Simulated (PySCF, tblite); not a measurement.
# C6H7FGeO: geometry, infrared bands and NMR shifts

Aim: predict the infrared bands and NMR shifts of C6H7FGeO (`C#CC1=C[O][GeH2][CH2][C@H]1F`).

Programs: tblite 0.8.0 and PySCF 2.14.0, with density-fitted response routines of our own. Each step states its level of theory. These are calculated values for one molecule in the gas phase, unless marked as measured. Atoms count from 0, in the outputs and in this text.

## (1) The starting structure

16 atoms, charge 0, multiplicity 1; geometry from: force field or distance geometry start.

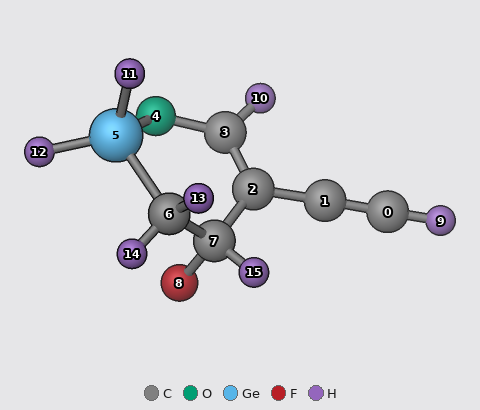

The starting geometry (carbon grey, oxygen teal, germanium blue, fluorine red, hydrogen purple), atoms numbered.

## (2) Optimising the geometry with GFN2-xTB

What the job is given:

```
{"job": {"kind": "relax", "xc": "GFN2-xTB", "basis": "xTB"}, "charge": 0, "multiplicity": 1}
C      3.376600     0.528800     0.646200
C      2.192300     0.505500     0.265200
C      0.831900     0.436400    -0.163100
C      0.127900     1.572000    -0.184700
O     -1.210300     1.614800    -0.577500
Ge    -2.278700     0.230500    -0.099400
C     -1.033400    -1.262600     0.008400
C      0.292700    -0.873700    -0.577200
F      0.313400    -0.941600    -1.957400
H      4.368500     0.546300     0.986700
H      0.652600     2.474200     0.154700
H     -2.820400     0.514700     1.327800
H     -3.415300    -0.051200    -1.075700
H     -0.954300    -1.587700     1.053800
H     -1.461500    -2.075700    -0.593000
H      1.010500    -1.621500    -0.184800
```

Started as:

```
OMP_NUM_THREADS=1 python probes_run.py task.json out
```

One launch serves the whole session: the jobs run in the order shown.

Log:

```text
step      E/eV     max force
  0    -736.04419    4.261
  1    -735.85255   11.236
  2    -736.27866    0.978
  3    -736.32419    0.700
  4    -736.41242    0.585
  5    -736.43871    0.473
  6    -736.48247    0.361
  7    -736.49684    0.336
  8    -736.51648    0.380
  9    -736.53070    0.379
 10    -736.54288    0.241
 11    -736.55065    0.260
 12    -736.55753    0.213
 13    -736.56408    0.228
 14    -736.56888    0.190
 15    -736.57186    0.160
 16    -736.57433    0.136
 17    -736.57699    0.152
 18    -736.57980    0.147
 19    -736.58268    0.184
 20    -736.58592    0.193
 21    -736.59024    0.222
 22    -736.59632    0.321
 23    -736.60411    0.355
 24    -736.61196    0.286
 25    -736.61836    0.178
 26    -736.62410    0.207
 27    -736.63012    0.243
 28    -736.63647    0.242
 29    -736.64311    0.194
 30    -736.65053    0.212
 31    -736.65878    0.204
 32    -736.66682    0.249
 33    -736.67344    0.235
 34    -736.67914    0.267
 35    -736.68602    0.181
 36    -736.69584    0.190
 37    -736.70142    0.206
 38    -736.70756    0.159
 39    -736.71056    0.133
 40    -736.71261    0.097
 41    -736.71418    0.116
 42    -736.71570    0.099
 43    -736.71716    0.086
 44    -736.71840    0.078
 45    -736.71942    0.092
 46    -736.72046    0.085
 47    -736.72158    0.074
 48    -736.72252    0.060
 49    -736.72317    0.056
 50    -736.72374    0.051
 51    -736.72452    0.076
 52    -736.72563    0.087
 53    -736.72686    0.073
 54    -736.72787    0.064
 55    -736.72877    0.064
 56    -736.72989    0.083
 57    -736.73141    0.090
 58    -736.73302    0.092
 59    -736.73428    0.088
 60    -736.73523    0.093
 61    -736.73613    0.072
 62    -736.73707    0.079
 63    -736.73771    0.063
 64    -736.73800    0.032
 65    -736.73816    0.030
 66    -736.73835    0.036
 67    -736.73862    0.061
 68    -736.73894    0.063
 69    -736.73924    0.044
 70    -736.73948    0.039
 71    -736.73966    0.031
 72    -736.73985    0.044
 73    -736.74008    0.043
 74    -736.74034    0.034
 75    -736.74059    0.033
 76    -736.74078    0.036
 77    -736.74095    0.054
 78    -736.74115    0.039
 79    -736.74142    0.045
 80    -736.74173    0.036
 81    -736.74195    0.035
 82    -736.74207    0.033
 83    -736.74215    0.020
 84    -736.74224    0.026
 85    -736.74236    0.037
 86    -736.74253    0.050
 87    -736.74275    0.064
 88    -736.74295    0.059
 89    -736.74309    0.045
 90    -736.74317    0.029
 91    -736.74324    0.023
 92    -736.74333    0.040
 93    -736.74347    0.051
 94    -736.74359    0.039
 95    -736.74365    0.017
 96    -736.74367    0.007
```

Along the way: (not every step is listed) (the energy doesn't fall at every step)

```
step  energy from step 0 (eV)  largest force (eV/Å)
   0                   0.0000                4.2614
   1                   0.1916               11.2359
   2                  -0.2345                0.9778
   3                  -0.2800                0.6999
   4                  -0.3682                0.5846
   5                  -0.3945                0.4727
   6                  -0.4383                0.3614
   7                  -0.4527                0.3361
   8                  -0.4723                0.3803
  16                  -0.5301                0.1360
  24                  -0.5678                0.2864
  32                  -0.6226                0.2492
  40                  -0.6684                0.0971
  48                  -0.6783                0.0604
  56                  -0.6857                0.0834
  64                  -0.6938                0.0318
  72                  -0.6957                0.0444
  80                  -0.6975                0.0360
  88                  -0.6988                0.0589
  91                  -0.6991                0.0226
  92                  -0.6991                0.0403
  93                  -0.6993                0.0510
  94                  -0.6994                0.0387
  95                  -0.6995                0.0169
  96                  -0.6995                0.0075
```

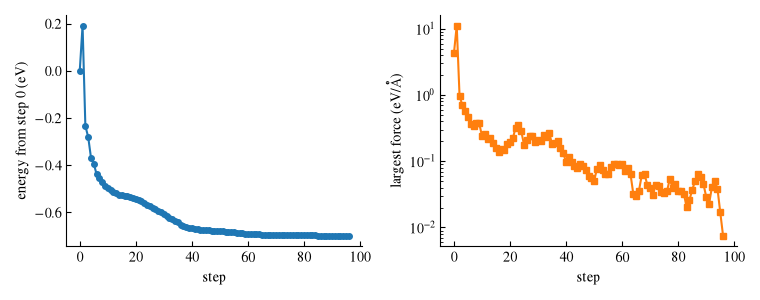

Energy and force, step by step.

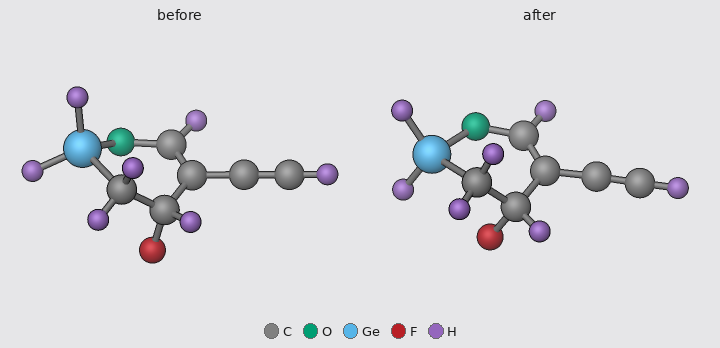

Before and after, at one scale.

Distances of close pairs at the start and the end, largest changes first:

```
   bond  before (Å)  after (Å)  change (Å)
  C3–O4       1.395      1.338      -0.057
Ge5–H11       1.553      1.506      -0.047
  C0–C1       1.244      1.201      -0.043
 Ge5–C6       1.947      1.986      +0.038
  C2–C7       1.476      1.505      +0.029
  C7–F8       1.382      1.407      +0.025
Ge5–H12       1.525      1.501      -0.024
  C6–C7       1.501      1.522      +0.022
```

The next job starts from the end point, and lists it.

## (3) Vibrational analysis with GFN2-xTB

What the job is given:

```
{"job": {"kind": "ir", "xc": "GFN2-xTB", "basis": "xTB"}, "charge": 0, "multiplicity": 1}
C      3.426942     0.459018     0.386850
C      2.240646     0.479273     0.200490
C      0.848072     0.424063    -0.024441
C      0.077768     1.510956     0.131190
O     -1.245229     1.592673    -0.051563
Ge    -2.281611     0.133942    -0.271082
C     -0.988478    -1.278017     0.254783
C      0.272213    -0.881614    -0.501032
F     -0.131117    -0.722404    -1.839926
H      4.462854     0.472600     0.548614
H      0.519210     2.454947     0.436535
H     -3.405249     0.429176     0.687204
H     -2.730192     0.153344    -1.703097
H     -0.803815    -1.272938     1.328788
H     -1.303854    -2.276653    -0.039958
H      1.034240    -1.669420    -0.513270
```

Log:

```text
mode    cm-1     km/mol
  1      62.6      1.24
  2     121.0      0.65
  3     146.3      4.06
  4     157.2      3.87
  5     233.1     14.95
  6     266.3      5.63
  7     336.4      1.37
  8     373.7      1.78
  9     414.3     25.84
 10     438.4     29.36
 11     482.1     75.52
 12     498.3      1.41
 13     548.9     26.53
 14     555.0     19.05
 15     578.5     36.70
 16     638.9     15.18
 17     656.2     17.09
 18     668.1    147.37
 19     673.9     10.55
 20     769.4     40.75
 21     802.6    214.14
 22     841.7      3.06
 23     879.0     20.77
 24     899.6    107.62
 25    1025.8     24.54
 26    1098.6     23.18
 27    1156.1     11.48
 28    1183.7    250.03
 29    1196.6     67.22
 30    1256.7     12.12
 31    1275.9     22.54
 32    1325.8     11.14
 33    1430.9      2.84
 34    1649.4    302.55
 35    1945.1    206.80
 36    2006.0    451.85
 37    2255.8     14.89
 38    2924.3     40.63
 39    2984.3     23.67
 40    3001.7     13.79
 41    3012.0     46.97
 42    3399.8      9.79
```

Hardware: 1 thread of Arm Neoverse N1, shared host.

Which atoms move in the most intense modes:

```
cm⁻¹  km/mol                                 atoms
 482    75.5                      O4 50 %, C1 15 %
 668   147.4  H11 27 %, H9 25 %, H12 14 %, C6 12 %
 803   214.1                    H12 51 %, H11 47 %
 900   107.6            C7 47 %, F8 24 %, H13 16 %
1184   250.0            O4 23 %, C3 20 %, H10 13 %
1649   302.6                      C3 48 %, C2 47 %
1945   206.8                    H11 71 %, H12 28 %
2006   451.9                    H12 70 %, H11 28 %
```

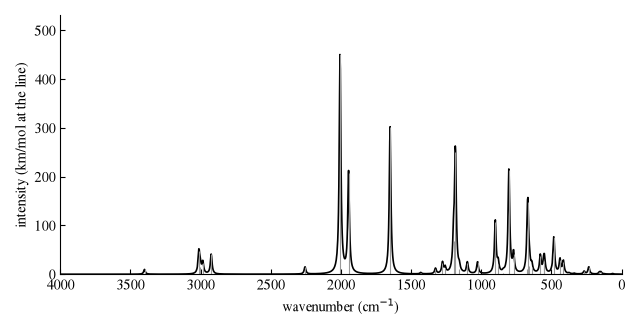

The infrared spectrum from these modes, unscaled. Lines are broadened to a width of 14 cm⁻¹ (Lorentzian).

## (4) NMR shieldings: PBE0/pcSseg-1

Same as in step 3 but for these lines:

```diff
@@ -1,2 +1,2 @@
-{"job": {"kind": "ir", "xc": "GFN2-xTB", "basis": "xTB"}, "charge": 0, "multiplicity": 1}
+{"job": {"kind": "nmr", "xc": "PBE0", "basis": "pcSseg-1"}, "charge": 0, "multiplicity": 1}
 C      3.426942     0.459018     0.386850
```

With the program's defaults for keys left out, this is: GIAO PBE0/pcSseg-1 NMR shielding, non-relativistic, gas phase.

Log:

```text
coarse grid: 66280 points
cycle   1  E = -2483.7042372837  dE =  7.949e-01  |g| = 1.172e+00  |ddm| = 4.101e+00
cycle   2  E = -2483.5308567317  dE =  1.734e-01  |g| = 1.532e+00  |ddm| = 2.033e+00
cycle   3  E = -2483.8474103763  dE = -3.166e-01  |g| = 3.090e-01  |ddm| = 1.500e+00
cycle   4  E = -2483.8641103900  dE = -1.670e-02  |g| = 1.038e-01  |ddm| = 3.666e-01
cycle   5  E = -2483.8660612616  dE = -1.951e-03  |g| = 3.524e-02  |ddm| = 1.109e-01
cycle   6  E = -2483.8663209213  dE = -2.597e-04  |g| = 9.481e-03  |ddm| = 3.288e-02
cycle   7  E = -2483.8663369429  dE = -1.602e-05  |g| = 4.432e-03  |ddm| = 1.022e-02
cycle   8  E = -2483.8663417115  dE = -4.769e-06  |g| = 8.401e-04  |ddm| = 4.145e-03
final grid: 140704 points
cycle   9  E = -2483.8663832037  dE =  1.769e-07  |g| = 1.324e-03  |ddm| = 4.522e-03
cycle  10  E = -2483.8663820996  dE =  1.104e-06  |g| = 2.466e-03  |ddm| = 3.156e-03
cycle  11  E = -2483.8663836060  dE = -1.506e-06  |g| = 3.020e-04  |ddm| = 2.110e-03
cycle  12  E = -2483.8663836263  dE = -2.037e-08  |g| = 4.980e-05  |ddm| = 2.606e-04
cycle  13  E = -2483.8663836269  dE = -5.448e-10  |g| = 1.391e-05  |ddm| = 5.401e-05
converged SCF energy = -2483.8663836269

GIAO shielding tensors (ppm)
atom      isotropic    diamagn.    paramagn.     s11        s22        s33       span
  0 C      101.571     259.172    -157.601     35.993     58.106    210.615    174.622
  1 C      100.066     246.265    -146.199     -0.245      2.965    297.478    297.723
  2 C       84.411     265.518    -181.107     -4.679    105.687    152.224    156.904
  3 C       18.373     242.293    -223.920    -85.567     38.618    102.068    187.635
  4 O      205.590     399.660    -194.070     65.801    179.163    371.805    306.004
  5 Ge    1365.402    2754.109   -1388.707   1264.344   1338.674   1493.188    228.844
  6 C      164.059     251.794     -87.735    143.654    165.234    183.290     39.635
  7 C       94.487     240.740    -146.253     60.662     76.857    145.942     85.279
  8 F      332.307     477.536    -145.229    295.999    327.857    373.066     77.067
  9 H       29.109      34.019      -4.910     24.977     25.069     37.280     12.303
 10 H       24.226      28.893      -4.667     20.263     25.565     26.851      6.588
 11 H       26.535      27.381      -0.846     19.922     21.593     38.090     18.168
 12 H       26.177      27.756      -1.579     20.024     21.172     37.335     17.311
 13 H       30.123      30.216      -0.093     26.210     27.377     36.783     10.573
 14 H       29.846      29.608       0.238     25.734     27.221     36.583     10.849
 15 H       26.101      30.121      -4.020     23.627     24.609     30.066      6.439
```

Run time: 81 s. Hardware: 1 thread of Arm Neoverse N1, shared host; peak memory 0.95 GiB.

The references, computed at this level on geometries of the same kind, shield at (ppm): ¹H TMS 31.72, ¹³C TMS 186.9, ¹⁹F CFCl3 170.9, ¹⁷O H2O 336.1, ⁷³Ge GeMe4 1331. Their shielding less the atom's gives the shift. The references are single molecules in the gas phase, so shifts against H2O, NH3, PH3, H3PO4 or CFCl3 are not on the usual liquid scales and can be off by tens of ppm.

```
atoms                                                   environment  σ (ppm)  δ (ppm)
   C3                                  alkene carbon bearing oxygen     18.4    168.6
   C2                 β carbon of an enol-ether or enamine type C=C     84.4    102.5
   C7                                    allylic sp3 CH bonded to F     94.5     92.4
   C1                                                 alkyne carbon    100.1     86.9
   C0                                        terminal alkyne carbon    101.6     85.4
   C6                                          sp3 CH2 bonded to Ge    164.1     22.9
  H10                   hydrogen on an alkene carbon bearing oxygen    24.23     7.49
  H15                     hydrogen on an allylic sp3 CH bonded to F    26.10     5.62
  H12  hydrogen on a germanium bonded to C, O, in a 6-membered ring    26.18     5.54
  H11  hydrogen on a germanium bonded to C, O, in a 6-membered ring    26.54     5.18
   H9                          hydrogen on a terminal alkyne carbon    29.11     2.61
  H14                           hydrogen on an sp3 CH2 bonded to Ge    29.85     1.87
  H13                           hydrogen on an sp3 CH2 bonded to Ge    30.12     1.59
   O4                  oxygen bonded to C, Ge, in a 6-membered ring    205.6    130.5
  Ge5           germanium bonded to C, O, 2 H, in a 6-membered ring     1365      -34
   F8                                     fluorine on an sp3 carbon    332.3   -161.4
```

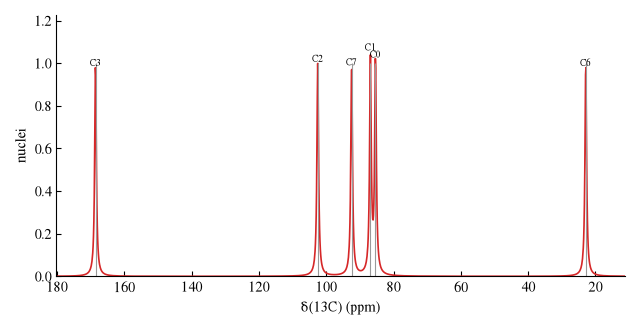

¹³C lines at the computed shifts, without couplings. Lines are broadened to a width of 0.58 ppm (Lorentzian).

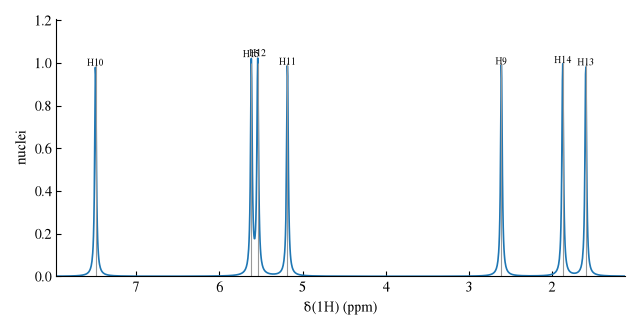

¹H lines at the computed shifts, without couplings. Lines are broadened to a width of 0.02 ppm (Lorentzian).

Charges from the same density, by scheme (e):

```
atoms  Mulliken    IAO  Hirshfeld  ESP fit
   C0     -0.37  -0.26      -0.13    -0.35
   C1      0.41  -0.03      -0.06    -0.17
   C2     -0.48  -0.15      -0.06    -0.04
   C3      0.40   0.11       0.05     0.12
   O4     -0.65  -0.53      -0.21    -0.41
  Ge5      0.69   0.86       0.43     0.63
   C6     -0.44  -0.53      -0.16    -0.58
   C7      0.20   0.18       0.06     0.36
   F8     -0.34  -0.34      -0.11    -0.27
```

ESP fit charges:

C0 -0.35; C1 -0.17; C2 -0.04; C3 0.12; O4 -0.41; Ge5 0.63; C6 -0.58; C7 0.36; F8 -0.27; H9 0.28; H10 0.15; H11 -0.09; H12 -0.06; H13 0.17; H14 0.17; H15 0.09

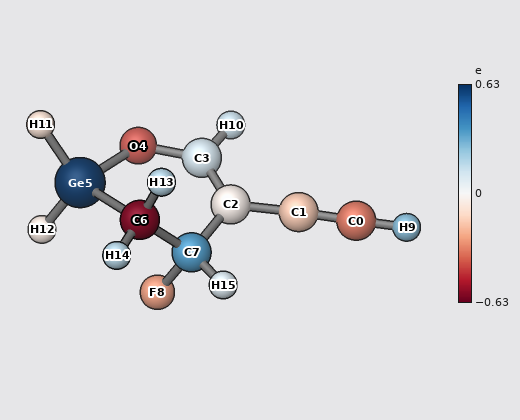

ESP fit charges, as colours on the atoms.

Mayer bond orders: C0–C1 2.34, C1–C2 1.07, C2–C3 1.68, C3–O4 1.06, O4–Ge5 0.69, Ge5–C6 0.92, C6–C7 1.02, C7–F8 0.83, C7–C2 1.00.

Ring of atoms C2, C3, O4, Ge5, C6, C7: NICS(0) -0.8, NICS(1) -1.8, NICS(1)zz 2.2 ppm (means of both faces).

## (5) Outcome

```
                                 quantity                                         value
strongest single infrared mode (GFN2-xTB)                         2006 cm⁻¹, 452 km/mol
             zero-point energy (GFN2-xTB)                                 66.0 kcal/mol
   ¹³C shifts against TMS (PBE0/pcSseg-1)      168.6, 102.5, 92.4, 86.9, 85.4, 22.9 ppm
    ¹H shifts against TMS (PBE0/pcSseg-1)  7.49, 5.62, 5.54, 5.18, 2.61, 1.87, 1.59 ppm
   ¹⁷O shifts against H2O (PBE0/pcSseg-1)                                     130.5 ppm
⁷³Ge shifts against GeMe4 (PBE0/pcSseg-1)                                       -34 ppm
 ¹⁹F shifts against CFCl3 (PBE0/pcSseg-1)                                    -161.4 ppm
```

**Reading.** Relaxing lowered the energy by 0.699 eV in 96 steps; the close pair that moved most is C3–O4, from 1.395 to 1.338 Å. All 42 modes are real, so the xTB geometry is a minimum. The strongest single mode, at 2006 cm⁻¹, moves mainly H12. Unscaled tight-binding wavenumbers are off by several per cent, some by more. Its intensities can rank the bands wrongly. C3 (alkene carbon bearing oxygen) lies farthest downfield among carbon, at 168.6 ppm; an sp2 carbon further deshielded by the attached heteroatom. H10 (hydrogen on an alkene carbon bearing oxygen) lies farthest downfield among hydrogen, at 7.49 ppm; attached to an sp2 carbon and in the plane of the double bond. Spin-orbit coupling is left out, which matters for shieldings and couplings at and beside the heavy atoms.
